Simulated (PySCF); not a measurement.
**CCSD(T)/STO-6G run of GeHF (SMILES [F][GeH])**

Aim: the vertical singlet–triplet gap of GeHF at CCSD(T)/STO-6G, from 2 runs. 

Program for the calculation: PySCF 2.14.0.

## (1) Starting point

The species is GeHF (3 atoms), meant as a singlet with charge 0. SMILES: `[F][GeH]`. The coordinates come from a PBE0-D4/def2-TZVP relaxation.

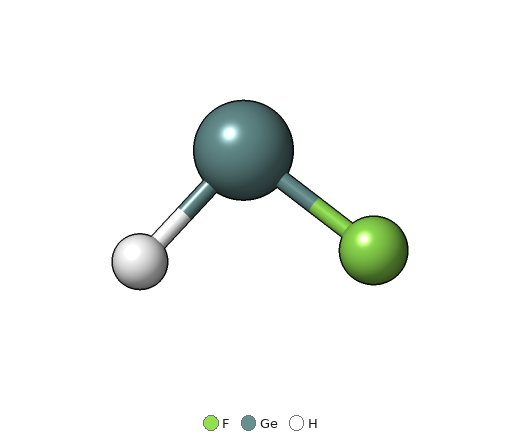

The structure, seen from a chosen angle (fluorine green, germanium teal, hydrogen white).

## (2) The energy at CCSD(T)/STO-6G

Input file calc.py:

```python
from pyscf import gto, cc

mol = gto.M(
    atom=[
    ('F', (0.672100, 1.012600, 0.469700)),
    ('Ge', (-0.657900, 0.195200, -0.335600)),
    ('H', (-0.025200, -1.272700, -0.147400)),
],
    verbose=4,
    basis='sto-6g',
    max_memory=1860,
)

calc0 = mol.RHF()
calc0.conv_tol = 1e-10
calc0.kernel()
if not calc0.converged:
    calc0 = calc0.newton().run(calc0.mo_coeff, calc0.mo_occ)

mycc = cc.CCSD(calc0, frozen=10)
mycc.kernel()
e_t = mycc.ccsd_t()
etot = mycc.e_tot + e_t
print('E = %.10f Eh' % etot)
```

The run is started by

```
$ OMP_NUM_THREADS=1 python calc.py
```

Log:

```text
PySCF version 2.14.0

[INPUT] num. atoms = 3
[INPUT] num. electrons = 42
[INPUT] charge = 0
[INPUT] spin (= nelec alpha-beta = 2S) = 0
[INPUT] symmetry False subgroup None
[INPUT] Mole.unit = angstrom
[INPUT] Symbol           X                Y                Z      unit          X                Y                Z       unit  Magmom
[INPUT]  1 F      0.672100000000   1.012600000000   0.469700000000 AA    1.270084928320   1.913536673735   0.887604360708 Bohr   0.0
[INPUT]  2 Ge    -0.657900000000   0.195200000000  -0.335600000000 AA   -1.243250817351   0.368874539515  -0.634192087404 Bohr   0.0
[INPUT]  3 H     -0.025200000000  -1.272700000000  -0.147400000000 AA   -0.047621098339  -2.405054438734  -0.278545630761 Bohr   0.0

nuclear repulsion = 99.212640404302
number of shells = 12
number of NR pGTOs = 144
number of NR cGTOs = 24
basis = sto-6g
ecp = {}

******** <class 'pyscf.scf.hf.RHF'> ********
method = RHF
initial guess = minao
damping factor = 0
level_shift factor = 0
DIIS = <class 'pyscf.scf.diis.CDIIS'>
diis_start_cycle = 1
diis_space = 8
diis_damp = 0
SCF conv_tol = 1e-10
SCF conv_tol_grad = None
SCF max_cycles = 50
direct_scf = True
direct_scf_tol = 1e-13
Set gradient conv threshold to 1e-05
Initial guess from minao.
init E= -2161.22850416903
  HOMO = -0.43809221600965  LUMO = -0.247501511220809  gap/eV = 5.18624
cycle= 1 E= -2163.70776180912  delta_E= -2.48  |g|= 0.35  |ddm|= 1.93
  HOMO = -0.214063801148725  LUMO = 0.178331951820359  gap/eV = 10.67763
cycle= 2 E= -2163.75679331756  delta_E= -0.049  |g|= 0.0978  |ddm|= 0.722
  HOMO = -0.234785370455695  LUMO = 0.179853399980454  gap/eV = 11.28290
cycle= 3 E= -2163.76123864791  delta_E= -0.00445  |g|= 0.0246  |ddm|= 0.181
  HOMO = -0.239143790936706  LUMO = 0.175655439470841  gap/eV = 11.28726
cycle= 4 E= -2163.76168464364  delta_E= -0.000446  |g|= 0.0088  |ddm|= 0.0569
  HOMO = -0.238870441561945  LUMO = 0.176002203417067  gap/eV = 11.28926
cycle= 5 E= -2163.76178563657  delta_E= -0.000101  |g|= 0.00212  |ddm|= 0.036
  HOMO = -0.238834583783407  LUMO = 0.175944130836411  gap/eV = 11.28670
cycle= 6 E= -2163.76179220305  delta_E= -6.57e-06  |g|= 0.000357  |ddm|= 0.00953
  HOMO = -0.238792438745986  LUMO = 0.175976982408495  gap/eV = 11.28645
cycle= 7 E= -2163.76179235362  delta_E= -1.51e-07  |g|= 6.83e-05  |ddm|= 0.0014
  HOMO = -0.238788450905065  LUMO = 0.175975046024885  gap/eV = 11.28629
cycle= 8 E= -2163.76179235853  delta_E= -4.91e-09  |g|= 1.69e-05  |ddm|= 0.00023
  HOMO = -0.238788398195745  LUMO = 0.175976377878986  gap/eV = 11.28632
cycle= 9 E= -2163.76179235887  delta_E= -3.44e-10  |g|= 4.6e-06  |ddm|= 5.79e-05
  HOMO = -0.23878844877576  LUMO = 0.175975972779983  gap/eV = 11.28631
cycle= 10 E= -2163.7617923589  delta_E= -2.96e-11  |g|= 1.01e-06  |ddm|= 1.77e-05
  HOMO = -0.238788420182918  LUMO = 0.175976081154183  gap/eV = 11.28632
Extra cycle  E= -2163.7617923589  delta_E= -9.09e-13  |g|= 5.46e-07  |ddm|= 1.94e-06
converged SCF energy = -2163.7617923589

******** <class 'pyscf.cc.ccsd.CCSD'> ********
CC2 = 0
CCSD nocc = 11, nmo = 14
frozen orbitals 10
max_cycle = 50
direct = 0
conv_tol = 1e-07
conv_tol_normt = 1e-05
diis_space = 6
diis_start_cycle = 0
diis_start_energy_diff = 1e+09
Init t2, MP2 energy = -2163.81609234152  E_corr(MP2) -0.0542999826150047
Init E_corr(CCSD) = -0.0542999826151814
cycle = 1  E_corr(CCSD) = -0.0608919902965986  dE = -0.00659200768  norm(t1,t2) = 0.0769289
cycle = 2  E_corr(CCSD) = -0.0692059895149204  dE = -0.00831399922  norm(t1,t2) = 0.0319093
cycle = 3  E_corr(CCSD) = -0.0692893319789759  dE = -8.33424641e-05  norm(t1,t2) = 0.0204939
cycle = 4  E_corr(CCSD) = -0.0719084448929759  dE = -0.00261911291  norm(t1,t2) = 0.00928601
cycle = 5  E_corr(CCSD) = -0.0717396112818615  dE = 0.000168833611  norm(t1,t2) = 0.00233152
cycle = 6  E_corr(CCSD) = -0.0717615778413929  dE = -2.19665595e-05  norm(t1,t2) = 0.000673823
cycle = 7  E_corr(CCSD) = -0.0717654088103676  dE = -3.83096897e-06  norm(t1,t2) = 0.000280777
cycle = 8  E_corr(CCSD) = -0.0717606549985081  dE = 4.75381186e-06  norm(t1,t2) = 7.61041e-05
cycle = 9  E_corr(CCSD) = -0.0717604565675172  dE = 1.98430991e-07  norm(t1,t2) = 2.636e-05
cycle = 10  E_corr(CCSD) = -0.0717602972434045  dE = 1.59324113e-07  norm(t1,t2) = 1.07697e-05
cycle = 11  E_corr(CCSD) = -0.0717607025950554  dE = -4.05351651e-07  norm(t1,t2) = 4.33099e-06
cycle = 12  E_corr(CCSD) = -0.0717607809679236  dE = -7.83728682e-08  norm(t1,t2) = 1.40247e-06
CCSD converged
E(CCSD) = -2163.833553139872  E_corr = -0.0717607809679236
CCSD(T) correction = -0.00585797740461196
E = -2163.8394111173 Eh
```

Wall time 1.8 s (1 thread of Arm Neoverse N1, shared host); peak memory 0.12 GiB.

## (3) The triplet, same level

Input file geometry.xyz:

```xyz
3

F      0.672100     1.012600     0.469700
Ge    -0.657900     0.195200    -0.335600
H     -0.025200    -1.272700    -0.147400
```

Input file job.py:

```python
from pyscf import gto, scf, cc

mol = gto.M(
    atom='geometry.xyz',
    basis='sto-6g',
    spin=2,
    verbose=3,
    max_memory=1860,
)

myscf = scf.UHF(mol)
myscf.conv_tol = 1e-10
myscf.kernel()
if not myscf.converged:
    myscf = myscf.newton().run(myscf.mo_coeff, myscf.mo_occ)

mycc = cc.CCSD(myscf, frozen=10)
mycc.kernel()
e_t = mycc.ccsd_t()
e_tot = mycc.e_tot + e_t
print('E(%s) = %.9f' % ('CCSD(T)', e_tot))
```

The run is started by

```
$ OMP_NUM_THREADS=1 python job.py
```

Log:

```text
WARN: HOMO -0.247501511220809 >= LUMO -0.43809221600965

converged SCF energy = -2163.70956891221  <S^2> = 2.0044789  2S+1 = 3.0029845
E(UCCSD) = -2163.767409635671  E_corr = -0.05784072345907873
UCCSD(T) correction = -0.00301669383168416
E(CCSD(T)) = -2163.770426330
```

Run time: 1.9 s. Hardware: 1 thread of Arm Neoverse N1, shared host; peak memory 0.1 GiB.

## (4) Results

Level: CCSD(T)/STO-6G, 10 core orbitals frozen.

| quantity | value |
| --- | --- |
| singlet: total energy | -2163.83941 Eh |
| singlet: dipole moment (Hartree–Fock density) | 0.78 D |
| singlet: HOMO energy (Hartree–Fock orbitals) | -6.50 eV |
| singlet: LUMO energy (Hartree–Fock orbitals) | 4.79 eV |
| singlet: HOMO–LUMO gap (Hartree–Fock orbitals) | 11.29 eV |
| singlet: correlation energy (10 core orbitals frozen) | -77.6 mEh |
| singlet: (T) correction | -5.86 mEh |
| singlet: T1 diagnostic | 0.020 |
| triplet: total energy | -2163.77043 Eh |
| triplet: dipole moment (Hartree–Fock density) | 2.26 D |
| triplet: HOMO energy (Hartree–Fock orbitals) (highest over α and β) | -5.09 eV |
| triplet: LUMO energy (Hartree–Fock orbitals) (lowest over α and β) | 3.40 eV |
| triplet: correlation energy (10 core orbitals frozen) | -60.9 mEh |
| triplet: (T) correction | -3.02 mEh |
| triplet: ⟨S²⟩ of the reference determinant | 2.004 |
| triplet: T1 diagnostic | 0.020 |
| vertical energy of the triplet above the singlet | 1.877 eV |

At this shape the triplet lies 1.88 eV (43 kcal/mol) above the singlet. In a minimal basis such a difference can be off by several eV, whatever the method. The T1 diagnostic (singlet) of 0.020 is above the customary mark for such species, so a single reference may not serve. Mulliken charges (singlet) of the mean-field density run from -0.33 on F1 to +0.53 on Ge2. The triples (singlet) make up 7.5 % of the correlation energy. The triples (triplet) make up 5.0 % of the correlation energy.
